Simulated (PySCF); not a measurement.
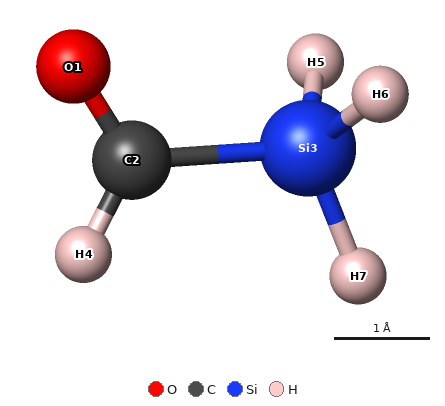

**Figure 1.** The input geometry of run 1 (ball-and-stick view, seen at a tilt; atoms are numbered from 1 in the order of the input).

## CH4OSi: a changed input and its effect

System: CH4OSi.
Method of run 1: RHF-CCSD(T), frozen core/def2-TZVPP, density fitting (PySCF 2.14.0).

The geometry comes from this level: PBE0-D4/def2-TZVP. Text and figures count atoms from 1; the logs count them from 0 in places.

Input, run 1:
```python
import json, numpy as np
from pyscf import gto, scf, dft, mp, cc
EV, BOHR = 27.211386245988, 0.529177210903
mol = gto.M(atom="""
O -1.798976 -0.892604 -0.288635
C -0.635367 -0.946474 0.016567
Si 0.460395 0.643902 -0.004319
H -0.190606 -1.925955 0.313905
H 0.440313 1.193444 -1.382345
H -0.132667 1.617934 0.944962
H 1.852834 0.315492 0.398994
""", basis="def2-tzvpp", charge=0, spin=0, max_memory=4335, verbose=0)
def mean_field(mol, dm=None):
    mf = scf.RHF(mol).density_fit()
    mf.conv_tol = 1e-9
    mf.kernel(dm0=dm)
    if not mf.converged: mf = mf.newton().run(mf.mo_coeff, mf.mo_occ)
    assert mf.converged
    return mf
def d4(mol):
    return 0.0, np.zeros((7, 3))
def energy_and_gradient(mol, dm=None):
    mf = mean_field(mol, dm); e, g = d4(mol)
    return mf, (mf.e_tot + e) * EV, (mf.nuc_grad_method().kernel()[:7] + g) * EV / BOHR
out = {}
mf = mean_field(mol); frozen = 7
print(f"Hartree-Fock energy {mf.e_tot * EV:.6f} eV")
m2 = mp.MP2(mf, frozen=frozen or None).run()
out.update(reference=mf.e_tot * EV, same_spin=m2.e_corr_ss * EV, opposite_spin=m2.e_corr_os * EV, energy=m2.e_tot * EV, converged=True, frozen=frozen)
print(f"MP2 correlation {m2.e_corr * EV:.6f} eV")
c = cc.CCSD(mf, frozen=frozen or None); c.conv_tol = 1e-7; c.max_cycle = 80; eris = c.ao2mo(); c.kernel(eris=eris); t = c.ccsd_t(eris=eris)
t1 = c.t1 if isinstance(c.t1, tuple) else (c.t1, c.t1); t2 = c.t2 if isinstance(c.t2, tuple) else (c.t2,)
T1 = np.sqrt(sum((a**2).sum() for a in t1) / 2 / (mol.nelectron - 2 * frozen))
print(f"CCSD correlation {c.e_corr * EV:.6f} eV, (T) {t * EV:.6f} eV, T1 diagnostic {T1:.4f}")
out.update(ccsd=c.e_corr * EV, triples=t * EV, t1=T1, largest_double=max(abs(a).max() for a in t2 if a.size), energy=(c.e_tot + t) * EV, converged=bool(c.converged))
out['triplet_stable'] = bool(mf.stability(internal=False, external=True, return_status=True)[3])
out['s2'] = mf.spin_square()[0]; out['nelec'] = mol.nelec
print(f"Total energy {out['energy']:.6f} eV, <S^2> {out['s2']:.4f}")
json.dump(out, open("out.json", "w"), default=float)
```

Command:
```bash
OMP_NUM_THREADS=2 python run.py
```

Hardware: 2 threads of Intel Xeon, 63 GiB of memory available, shared host.

Output (run 1):
```
Hartree-Fock energy -10993.861208 eV
MP2 correlation -13.944958 eV
CCSD correlation -14.808948 eV, (T) -0.597178 eV, T1 diagnostic 0.0156
Total energy -11009.267334 eV, <S^2> 0.0000
```

The input of run 2 differs as follows (lines with − go, lines with + come):
```diff
-O -1.798976 -0.892604 -0.288635
-C -0.635367 -0.946474 0.016567
-Si 0.460395 0.643902 -0.004319
-H -0.190606 -1.925955 0.313905
-H 0.440313 1.193444 -1.382345
-H -0.132667 1.617934 0.944962
-H 1.852834 0.315492 0.398994
+O -1.702598 -1.075764 -0.243610
+C -0.537080 -1.006510 0.051270
+Si 0.394546 0.683819 -0.022534
+H 0.004523 -1.929046 0.369159
+H 0.315870 1.186632 -1.416182
+H -0.290842 1.621966 0.900209
+H 1.813924 0.509233 0.382220
```

What does this change do to the results?

The energy is the same within 0.01 kcal/mol.

Output (run 2):
```
Hartree-Fock energy -10993.861170 eV
MP2 correlation -13.945173 eV
CCSD correlation -14.809075 eV, (T) -0.597211 eV, T1 diagnostic 0.0156
Total energy -11009.267456 eV, <S^2> 0.0000
```

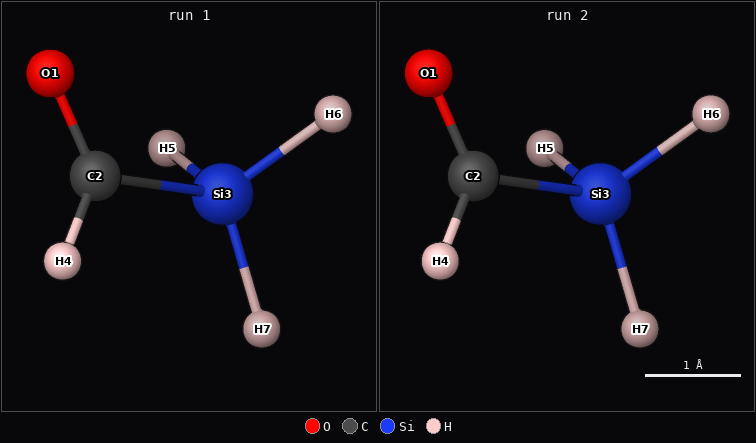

**Figure 2.** The two input geometries at one scale (ball-and-stick view, seen at a tilt). The largest moves after the best rigid fit, 0.005 Å, are those of O1 and H4. By element the largest moves are H 0.005 Å, O 0.005 Å. Si and C stay in place.

The two runs side by side:

```tsv
quantity	run 1	run 2
outcome	converged	converged
total energy (hartree)	−404.583112	−404.583117
wall time (shared host)	2.2 min	2.3 min
```
